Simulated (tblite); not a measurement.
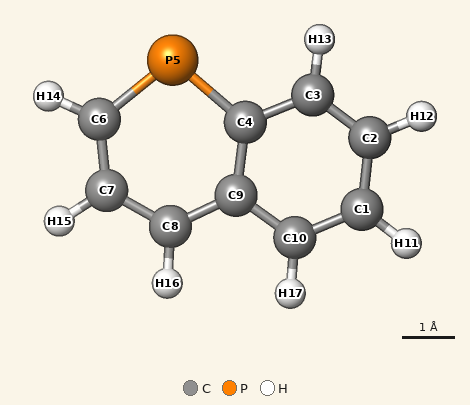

*The structure as given in the input (ball-and-stick view, seen on its broad side; atoms are numbered from 1 in the order of the input).*

Bond lengths as drawn: C–C 1.37 to 1.43 Å, C–H 1.08 to 1.10 Å and C–P 1.83 to 1.84 Å.

**Run report: C₉H₇P, geometry relaxation**

The run: geometry relaxation of C₉H₇P, SMILES c1ccc2pcccc2c1. Method and program: GFN2-xTB geometry optimisation, gas phase (tblite 0.8.0).

Input file:
```
{"job": {"kind": "relax", "xc": "GFN2-xTB", "basis": "xTB"}, "charge": 0, "multiplicity": 1}
C      2.206000    -1.037700     0.412600
C      2.575000     0.178700    -0.165000
C      1.615700     1.086300    -0.546900
C      0.243300     0.805600    -0.385600
P     -0.953000     2.097100    -0.936000
C     -2.537000     1.279900    -0.523800
C     -2.614500     0.025700     0.057900
C     -1.506000    -0.776600     0.405700
C     -0.157100    -0.430400     0.201000
C      0.837300    -1.330100     0.592000
H      2.949200    -1.755000     0.722000
H      3.629100     0.402900    -0.290300
H      1.917700     2.033000    -0.983600
H     -3.438400     1.827100    -0.750600
H     -3.613800    -0.364000     0.274200
H     -1.739900    -1.748100     0.866700
H      0.579500    -2.282200     1.039600
```

The first line tells a small driver script what to run in tblite; the rest is the geometry in Å.

Launched with:
```bash
OMP_NUM_THREADS=1 python <driver script> task.json out
```

Log:
```
step      E/eV     max force
  0    -688.71149    2.639
  1    -688.93211    1.180
  2    -688.98224    0.811
  3    -689.00422    0.518
  4    -689.02297    0.315
  5    -689.02927    0.265
  6    -689.03928    0.270
  7    -689.04378    0.247
  8    -689.04739    0.111
  9    -689.04893    0.089
 10    -689.04969    0.063
 11    -689.05002    0.041
 12    -689.05025    0.041
 13    -689.05048    0.042
 14    -689.05069    0.031
 15    -689.05082    0.035
 16    -689.05091    0.033
 17    -689.05101    0.026
 18    -689.05110    0.023
 19    -689.05116    0.016
 20    -689.05119    0.011
 21    -689.05120    0.013
 22    -689.05122    0.011
 23    -689.05123    0.005
```

Trajectory as extended XYZ (Å, eV, eV/Å), 6 of the 24 frames kept, from step=0 to step=23:
```
17
Properties=species:S:1:pos:R:3:forces:R:3 step=0 energy=-688.71149
C     2.2060   -1.0377    0.4126   -1.7810  -0.2110   0.1310
C     2.5750    0.1787   -0.1650    0.0830   0.0000   0.0790
C     1.6157    1.0863   -0.5469   -0.2090  -0.0610  -0.0080
C     0.2433    0.8056   -0.3856   -0.8410   0.9350  -0.3350
P    -0.9530    2.0971   -0.9360   -1.1770  -2.1500   0.9780
C    -2.5370    1.2799   -0.5238    2.4390   0.7350  -0.3900
C    -2.6145    0.0257    0.0579    0.8870  -0.6410   0.3270
C    -1.5060   -0.7766    0.4057   -1.5700   0.4460  -0.2040
C    -0.1571   -0.4304    0.2010   -0.3390   0.3400  -0.1430
C     0.8373   -1.3301    0.5920    2.2060  -0.0670  -0.0680
H     2.9492   -1.7550    0.7220    0.0120   0.0210  -0.0100
H     3.6291    0.4029   -0.2903   -0.1500   0.0190  -0.0270
H     1.9177    2.0330   -0.9836   -0.1250  -0.1070   0.0380
H    -3.4384    1.8271   -0.7506    0.0600   0.0420  -0.0220
H    -3.6138   -0.3640    0.2742    0.3570   0.0540  -0.0570
H    -1.7399   -1.7481    0.8667    0.2770   0.5110  -0.2450
H     0.5795   -2.2822    1.0396   -0.1280   0.1330  -0.0450
17
Properties=species:S:1:pos:R:3:forces:R:3 step=5 energy=-689.02927
C     2.1778   -1.0355    0.4114   -0.0520   0.0160   0.0030
C     2.5542    0.1859   -0.1619   -0.1130   0.0360  -0.0170
C     1.5897    1.0838   -0.5467    0.0620  -0.0350   0.0340
C     0.2126    0.8090   -0.3809   -0.0020   0.0740  -0.0320
P    -0.9750    2.0286   -0.9073    0.1780   0.1650  -0.0920
C    -2.4687    1.2746   -0.5219    0.2610   0.0420  -0.0200
C    -2.5903    0.0210    0.0633    0.0750  -0.1410   0.0650
C    -1.5228   -0.7663    0.3989   -0.0010  -0.1200   0.0640
C    -0.1675   -0.4246    0.1994    0.0400  -0.0260   0.0150
C     0.8524   -1.3239    0.5858    0.0300  -0.0800   0.0350
H     2.9377   -1.7439    0.7170   -0.0740   0.0600  -0.0280
H     3.6065    0.4042   -0.2919   -0.1100   0.0590  -0.0250
H     1.9007    2.0244   -0.9813   -0.1620   0.0310  -0.0250
H    -3.3770    1.8154   -0.7469    0.0250   0.1080  -0.0510
H    -3.5836   -0.3514    0.2657   -0.0930  -0.0360   0.0170
H    -1.7243   -1.7232    0.8542    0.0250  -0.1310   0.0500
H     0.5709   -2.2662    1.0332   -0.0890  -0.0220   0.0060
17
Properties=species:S:1:pos:R:3:forces:R:3 step=9 energy=-689.04893
C     2.1670   -1.0316    0.4111    0.0000  -0.0260   0.0130
C     2.5383    0.1895   -0.1619    0.0400   0.0250  -0.0120
C     1.5798    1.0864   -0.5452   -0.0130   0.0140  -0.0120
C     0.2085    0.8088   -0.3788   -0.0080  -0.0420   0.0180
P    -0.9503    2.0402   -0.9159   -0.0200  -0.0340   0.0180
C    -2.4322    1.2720   -0.5203   -0.0510  -0.0190   0.0080
C    -2.5777    0.0143    0.0674    0.0210   0.0220  -0.0120
C    -1.5190   -0.7829    0.4073   -0.0580   0.0060   0.0010
C    -0.1683   -0.4273    0.2020   -0.0490  -0.0390   0.0260
C     0.8466   -1.3293    0.5881   -0.0210   0.0080   0.0080
H     2.9277   -1.7343    0.7124    0.0520  -0.0340   0.0130
H     3.5842    0.4158   -0.2972    0.0520   0.0280  -0.0130
H     1.8681    2.0298   -0.9862   -0.0340   0.0430  -0.0210
H    -3.3364    1.8226   -0.7514    0.0210   0.0250  -0.0110
H    -3.5812   -0.3486    0.2635    0.0600   0.0600  -0.0270
H    -1.7150   -1.7444    0.8617    0.0160  -0.0170   0.0010
H     0.5529   -2.2689    1.0337   -0.0080  -0.0220   0.0030
17
Properties=species:S:1:pos:R:3:forces:R:3 step=14 energy=-689.05069
C     2.1686   -1.0316    0.4116    0.0200   0.0060   0.0000
C     2.5408    0.1918   -0.1628   -0.0100  -0.0050   0.0020
C     1.5780    1.0860   -0.5458    0.0030  -0.0150   0.0090
C     0.2074    0.8025   -0.3758    0.0060   0.0090  -0.0030
P    -0.9484    2.0356   -0.9139    0.0020   0.0020  -0.0020
C    -2.4329    1.2726   -0.5207    0.0110   0.0230  -0.0090
C    -2.5758    0.0158    0.0666   -0.0150   0.0190  -0.0080
C    -1.5217   -0.7858    0.4090    0.0000   0.0090  -0.0040
C    -0.1706   -0.4324    0.2058    0.0180   0.0050  -0.0030
C     0.8476   -1.3312    0.5906    0.0070  -0.0040  -0.0010
H     2.9314   -1.7354    0.7126    0.0020   0.0130  -0.0060
H     3.5877    0.4211   -0.2995   -0.0110   0.0030   0.0000
H     1.8561    2.0335   -0.9885   -0.0190  -0.0170   0.0040
H    -3.3330    1.8292   -0.7544    0.0120  -0.0120   0.0050
H    -3.5794   -0.3394    0.2597   -0.0290  -0.0080   0.0050
H    -1.7148   -1.7483    0.8619   -0.0250  -0.0130   0.0050
H     0.5518   -2.2719    1.0336    0.0270  -0.0150   0.0060
17
Properties=species:S:1:pos:R:3:forces:R:3 step=18 energy=-689.05110
C     2.1711   -1.0310    0.4120   -0.0160  -0.0050   0.0020
C     2.5414    0.1920   -0.1626    0.0010   0.0020   0.0010
C     1.5768    1.0838   -0.5448   -0.0080   0.0080  -0.0030
C     0.2073    0.8002   -0.3743   -0.0110  -0.0070   0.0040
P    -0.9461    2.0350   -0.9137    0.0040   0.0060  -0.0030
C    -2.4316    1.2748   -0.5215    0.0020  -0.0120   0.0070
C    -2.5771    0.0178    0.0659    0.0080  -0.0090   0.0050
C    -1.5233   -0.7854    0.4089   -0.0070  -0.0080   0.0030
C    -0.1700   -0.4348    0.2074   -0.0210  -0.0090   0.0030
C     0.8501   -1.3328    0.5913   -0.0060   0.0000  -0.0010
H     2.9345   -1.7337    0.7118    0.0130  -0.0010   0.0020
H     3.5872    0.4235   -0.3004    0.0030   0.0020  -0.0010
H     1.8487    2.0315   -0.9888    0.0150   0.0070  -0.0060
H    -3.3312    1.8308   -0.7550   -0.0030   0.0080  -0.0030
H    -3.5828   -0.3362    0.2584    0.0200   0.0050  -0.0030
H    -1.7201   -1.7486    0.8612   -0.0110   0.0140  -0.0070
H     0.5582   -2.2751    1.0344    0.0160   0.0000   0.0010
17
Properties=species:S:1:pos:R:3:forces:R:3 step=23 energy=-689.05123
C     2.1709   -1.0308    0.4119    0.0040   0.0030   0.0000
C     2.5408    0.1926   -0.1626   -0.0010   0.0000  -0.0010
C     1.5757    1.0838   -0.5447    0.0010  -0.0010  -0.0010
C     0.2062    0.7989   -0.3736    0.0030   0.0010  -0.0020
P    -0.9453    2.0349   -0.9137   -0.0010  -0.0010   0.0010
C    -2.4311    1.2752   -0.5213   -0.0010   0.0030  -0.0010
C    -2.5765    0.0184    0.0658   -0.0010   0.0030  -0.0020
C    -1.5243   -0.7863    0.4091    0.0000   0.0020  -0.0010
C    -0.1710   -0.4366    0.2080    0.0040   0.0010  -0.0010
C     0.8502   -1.3336    0.5915    0.0010  -0.0020   0.0000
H     2.9361   -1.7323    0.7116   -0.0020   0.0020   0.0000
H     3.5867    0.4245   -0.3007   -0.0020   0.0010   0.0000
H     1.8487    2.0313   -0.9895    0.0000  -0.0020   0.0010
H    -3.3304    1.8321   -0.7554    0.0020  -0.0020   0.0020
H    -3.5819   -0.3349    0.2578   -0.0030  -0.0020   0.0010
H    -1.7243   -1.7484    0.8608   -0.0020  -0.0040   0.0020
H     0.5623   -2.2767    1.0350   -0.0020  -0.0030   0.0010
```

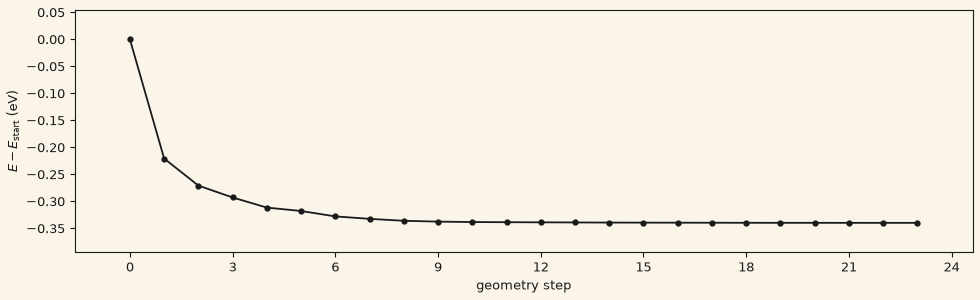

*Progress of the relaxation, step by step (steps are counted from 0).*

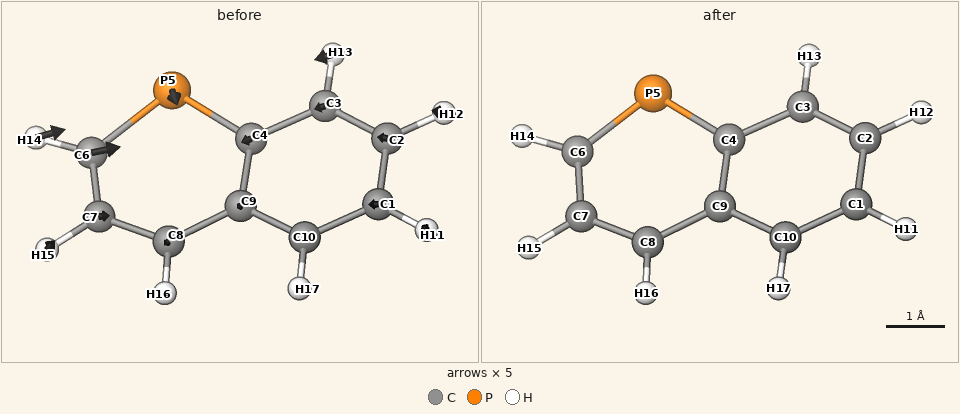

*Before (left) and after (right) the relaxation, at one scale (ball-and-stick view, seen at a tilt). The black arrows give the displacements, magnified 5 times.*

The largest moves after the best rigid fit, 0.11 Å, are those of C6 and H14. Largest moves by element: H 0.11 Å, C 0.11 Å, P 0.07 Å. Distances before and after: P5–C6 1.829 → 1.714 Å, C4–P5 1.844 → 1.774 Å, C1–C10 1.411 → 1.367 Å, C8–H16 1.100 → 1.082 Å. Among the angles that change: C7–C8–H16 116.0° → 119.1°, P5–C6–C7 123.2° → 125.9°, C9–C10–H17 120.8° → 118.2°. The energy falls by 0.340 eV in 23 geometry steps. Largest force component: 2.4 eV/Å at the start, 0.004 eV/Å at the end. (Atoms are counted from 1 in the order of the input.)

Summary:

| quantity | value |
| --- | --- |
| outcome | converged |
| total energy | −689.0512 eV |
| hardware | 1 CPU thread, shared host |
| peak memory | 0.18 GiB |

The GFN2-xTB geometry optimisation behind this (17 atoms in its input) needed 0.18 s of wall time on one thread of Arm Neoverse V1. The machine was shared with other jobs.
